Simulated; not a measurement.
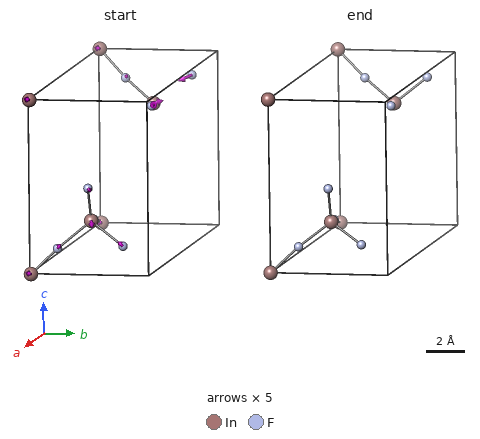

The structure of a crystal of In₃F₇ (a generated structure, set up in P1) (coarse preliminary run) before (left) and after (right) a relaxation, at one scale. The purple arrows give the displacements (the part carried along by the change of the cell is left out), magnified 5 times.

The picture is a ball-and-stick view of the cell of the calculation, reduced to other axes, seen from a free direction. Lengths and directions refer to the drawn axes.

Theory: DFT PBE, scalar-relativistic, plane waves, PAW. (plane-wave cutoff 420 eV; k-point mesh 6 × 6 × 6; occupations gaussian; smearing width 0.2 eV; no spin polarisation; cell and atoms relaxed; force threshold 0.025 eV/Å; at most 60 steps)

Q: Summarise the run.

A: The run was cut off at its time limit before the relaxation converged, so the last structure is only a point on the way. The largest move relative to the cell is that of an F atom, 0.17 Å roughly along [3 −3 −1]. Largest moves by element: F 0.17 Å, In 0.12 Å. The drawn cell changes as follows: a 6.337 → 6.291 Å (−0.7 %), b 6.392 → 6.304 Å (−1.4 %), c 9.362 → 9.326 Å (−0.4 %), α 90.6° → 91.0°, β 109.3° → 108.5°, γ 119.2° → 119.0°; the volume changes by −1.9 %. Near-neighbour distances that change, for instance: F–In 2.550 → 2.247 Å, F–In 2.291 → 2.126 Å, F–In 2.350 → 2.218 Å, F–In 2.335 → 2.203 Å. Among the angles between lasting bonds that change: F–In–F 85.3° → 90.7°, F–In–F 89.3° → 93.1°, F–In–F 175.0° → 178.6°. The space group stays P1 (No. 1). After 1 geometry step the energy has fallen by 0.864 eV per cell of the calculation. The largest force component goes from 2.4 to 0.82 eV/Å. Pressure: 2.22 GPa at the start and 0.98 GPa at the end.

Timing: the PBE cell relaxation behind this (10 atoms in its input) was stopped at its time limit after 9.6 min of wall time on one thread of Arm Neoverse V1, with a peak memory of 1.4 GiB. Launch command: `dft run input.yaml --threads 1 --pin off --max-ram 2560MiB --backend cpu --events-out ev --progress --plain --runs-dir out`. The host was shared, and the program was a development build.
